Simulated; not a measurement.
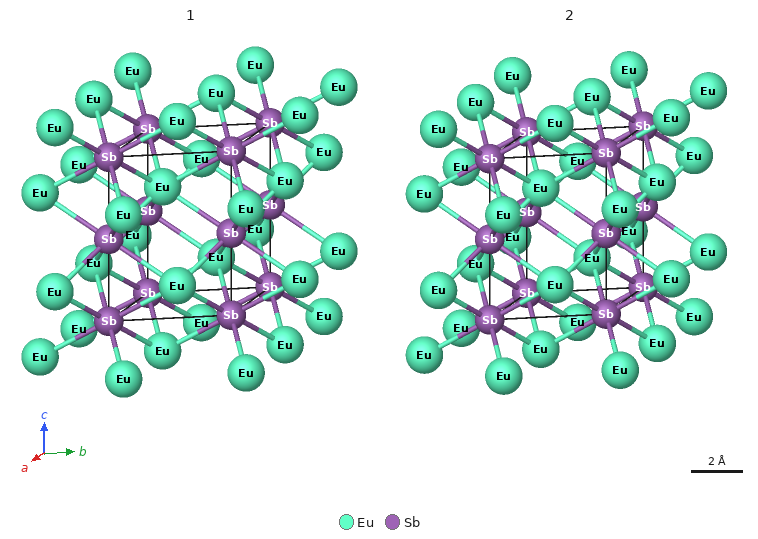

Two geometries of solid EuSb (built on the antiNiAs type), drawn at one scale. One is the start of a relaxation, the other its converged end. Style: ball-and-stick. Shown: the cell of the calculation, slightly off an axis.

All numbers below come from DFT PBE, scalar-relativistic, plane waves, PAW. Set-up: plane-wave cutoff 420 eV; k-point mesh 8 × 8 × 6; occupations gaussian; smearing width 0.05 eV; collinear spin; cell and atoms relaxed; force threshold 0.01 eV/Å; at most 60 steps.

> Which one is relaxed?

Structure 1 is the relaxed one. The atoms keep their places relative to the cell (all moves are under 0.005 Å). Cell: a = b 4.667 → 4.908 Å (+5.2 %), c 6.504 → 6.623 Å (+1.8 %). Volume +12.6 %. Near-neighbour distances that change, for instance: Eu–Sb 3.147 → 3.282 Å. The space group stays P6_3/mmc (No. 194). Over 3 accepted moves (4 points after the start) the energy falls by 63.4 meV per atom. All forces vanish by symmetry, so only the cell relaxes. The pressure goes from 5.51 to −0.01 GPa. The SCF was repeated once at an unchanged geometry on a basis and grid sized afresh for the cell, which shifted the energy by 1.1 meV per atom at most. The run took 98 s on 2 threads of Arm Neoverse V2, with other jobs on the host, peak memory 0.69 GiB.

Limits of the set-up: 4f states are treated without a Hubbard U.
